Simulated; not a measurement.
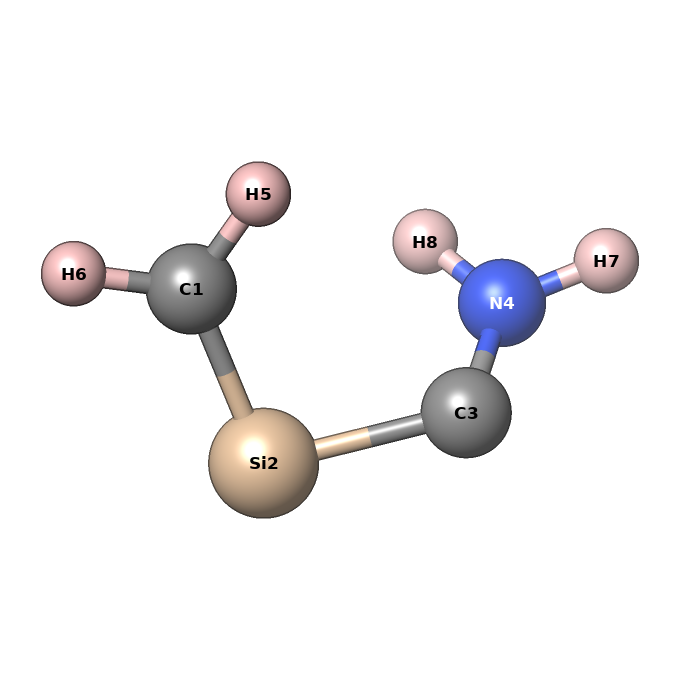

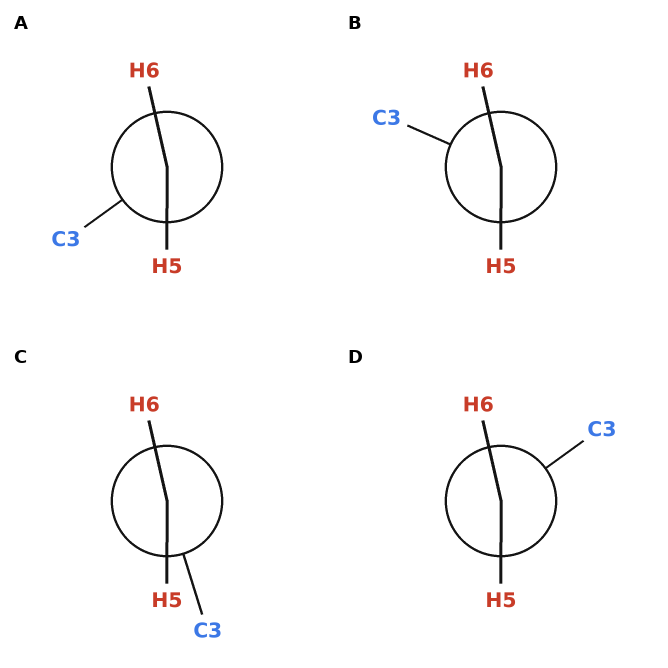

Atoms fade into the background with distance from the viewer. Bonds that would overlap in a projection are set slightly apart. The species has charge −1 and is a spin singlet. The computed structure is the end point of a PBE-D4/def2-SVPD optimisation. No frequency run is at hand to confirm it as a minimum.

Which Newman projection shows the view along C1–Si2, with C1 in front?

Answer. C. The torsion angle H5–C1–Si2–C3 is −6°, synperiplanar (eclipsed).

A run of the calculation behind this (8 atoms in its input) took 25 s (wall time) on 2 threads of Arm Neoverse V2. The host was shared, and the program was a development build.
